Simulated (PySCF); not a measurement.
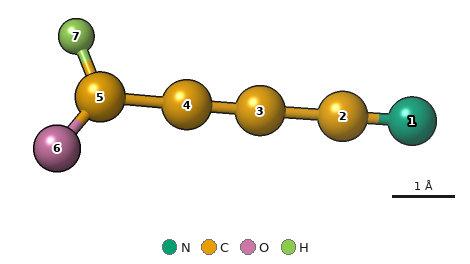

**Figure 1.** The structure as given in the input (ball-and-stick view, seen at a tilt; atoms are numbered from 1 in the order of the input). Bond lengths as drawn: C–C 1.21 to 1.43 Å, C–H 1.11 Å, C–N 1.15 Å and C–O 1.20 Å.

## NMR shielding calculation of C4HNO

System: C4HNO, SMILES N#CC#CC=O.
Method: GIAO PBE0/pcSseg-1 NMR shielding, non-relativistic, gas phase (PySCF 2.14.0).

The geometry comes from this level: GFN2-xTB. Figures and captions count atoms from 1; the log counts them from 0 in places.

Input
```
{"job": {"kind": "nmr", "xc": "PBE0", "basis": "pcSseg-1"}, "charge": 0, "multiplicity": 1}
N      3.180615    -0.519416     1.146029
C      2.109143    -0.348405     0.769923
C      0.837565    -0.144494     0.323019
C     -0.288262     0.041769    -0.086003
C     -1.610284     0.263479    -0.582362
O     -2.622028     0.129800     0.046615
H     -1.603415     0.582172    -1.644298
```

The first line tells a small driver script what to run in PySCF; the rest is the geometry in Å.

Launch command:
```bash
OMP_NUM_THREADS=1 python <driver script> task.json out
```

The program's output
```
coarse grid: 7112 points
cycle   1  E = -282.3442368642  dE =  1.163e+00  |g| = 8.136e-01  |ddm| = 3.008e+00
cycle   2  E = -281.7157998547  dE =  6.284e-01  |g| = 1.913e+00  |ddm| = 3.089e+00
cycle   3  E = -282.4814041901  dE = -7.656e-01  |g| = 1.057e-01  |ddm| = 2.332e+00
cycle   4  E = -282.4820898594  dE = -6.857e-04  |g| = 9.436e-02  |ddm| = 1.784e-01
cycle   5  E = -282.4839618983  dE = -1.872e-03  |g| = 4.345e-02  |ddm| = 1.033e-01
cycle   6  E = -282.4843620307  dE = -4.001e-04  |g| = 6.589e-03  |ddm| = 3.742e-02
cycle   7  E = -282.4843707838  dE = -8.753e-06  |g| = 1.874e-03  |ddm| = 6.513e-03
final grid: 72408 points
cycle   8  E = -282.5304774461  dE =  7.259e-06  |g| = 1.243e-02  |ddm| = 6.322e-02
cycle   9  E = -282.5303750765  dE =  1.024e-04  |g| = 2.636e-02  |ddm| = 3.284e-02
cycle  10  E = -282.5305063539  dE = -1.313e-04  |g| = 6.457e-04  |ddm| = 2.298e-02
cycle  11  E = -282.5305064270  dE = -7.310e-08  |g| = 2.852e-04  |ddm| = 9.193e-04
cycle  12  E = -282.5305064405  dE = -1.349e-08  |g| = 1.407e-04  |ddm| = 3.135e-04
cycle  13  E = -282.5305064452  dE = -4.729e-09  |g| = 1.686e-05  |ddm| = 1.414e-04
cycle  14  E = -282.5305064453  dE = -6.798e-11  |g| = 5.635e-06  |ddm| = 2.228e-05
```

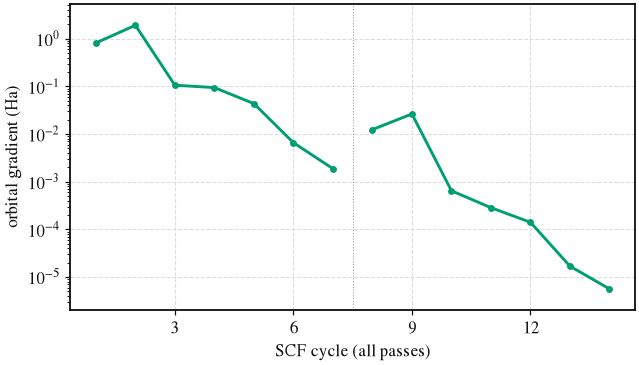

**Figure 2.** Convergence of the self-consistent field: orbital gradient against the SCF cycle. The dotted line marks the change from a coarse to the final integration grid. The first 7 cycles use a coarse grid, the final grid takes over at cycle 8, and the field converges after 14 cycles in all.

```
converged SCF energy = -282.5305064453

GIAO shielding tensors (ppm)
atom      isotropic    diamagn.    paramagn.     s11        s22        s33       span
  0 N      -66.618     340.446    -407.064   -262.841   -225.214    288.201    551.042
  1 C       76.385     265.428    -189.044    -30.455    -30.410    290.018    320.473
  2 C      110.849     244.071    -133.222     60.323     61.455    210.768    150.445
  3 C      110.885     256.330    -145.446      6.019     24.175    302.460    296.440
  4 C        6.753     249.556    -242.803    -90.718      8.719    102.257    192.975
  5 O     -461.485     397.557    -859.042  -1245.064   -555.751    416.359   1661.424
  6 H       22.134      26.760      -4.626     19.636     20.877     25.889      6.253
```

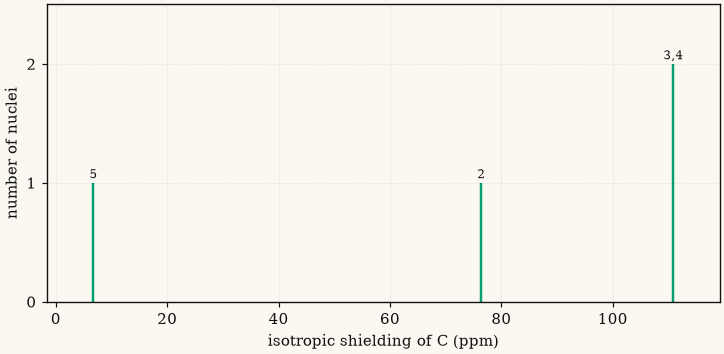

**Figure 3.** Isotropic shieldings of the carbon nuclei in this fixed geometry, labelled by atom number; shielding grows to the right, so chemical shift grows to the left. The least shielded is C5 (6.8 ppm), the most shielded C4 (110.9 ppm).

Summary

- outcome: converged
- total energy: −282.530506 hartree
- HOMO: −8.91 eV
- LUMO: −3.47 eV
- dipole moment: 2.42 D
- isotropic shielding, N: −66.6 ppm
- isotropic shielding, C: 6.8 to 110.9 ppm
- isotropic shielding, O: −461.5 ppm
- isotropic shielding, H: 22.1 ppm
- hardware: 1 CPU thread, shared host
- wall time: 4 s
- peak memory: 0.45 GiB

Hardware used: one thread of AMD EPYC 9R45. The machine was shared with other jobs.
